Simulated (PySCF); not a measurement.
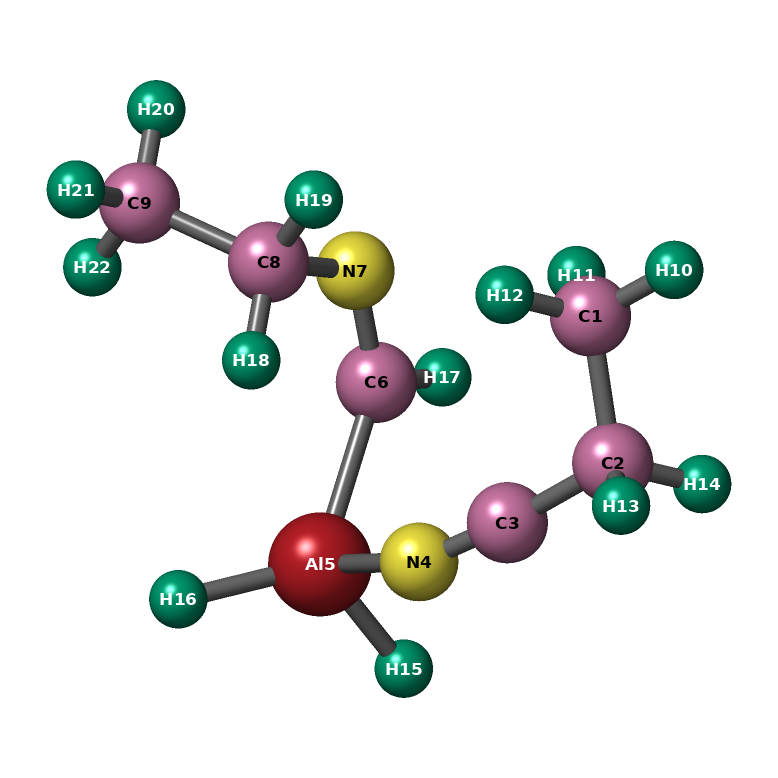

Every bond is drawn as one stick. Computed geometry: GFN2-xTB optimisation. No frequency run is at hand to confirm it as a minimum. Computed with PBE0/pcSseg-1 (PySCF 2.14.0).

Which bond between heavy atoms has the highest Mayer bond order?

C3–N4, 2.66, at a length of 1.152 Å.

Which bond between heavy atoms has the lowest Mayer bond order?

N4–Al5, 0.37, at 1.978 Å.

List the Mayer bond orders of C1–C2, C2–C3, C3–N4, N4–Al5, Al5–C6, C6–N7, N7–C8, C8–C9 (bonds between heavy atoms, one of each equivalent set).

| bond | Mayer order | length (Å) |
| --- | --- | --- |
| C1–C2 | 1.03 | 1.535 |
| C2–C3 | 1.05 | 1.428 |
| C3–N4 | 2.66 | 1.152 |
| N4–Al5 | 0.37 | 1.978 |
| Al5–C6 | 0.74 | 2.038 |
| C6–N7 | 1.90 | 1.270 |
| N7–C8 | 0.97 | 1.432 |
| C8–C9 | 1.05 | 1.526 |

The geometry is semi-empirical. Around Al such bond lengths and angles can be off by a tenth of an ångström or more and by several degrees, and values that hang on the shape move with them.

The PBE0/pcSseg-1 NMR shielding run behind this (22 atoms in its input) took 1.8 min of wall time on one thread of Arm Neoverse N1, with a peak memory of 1.1 GiB. The host was shared with other jobs.
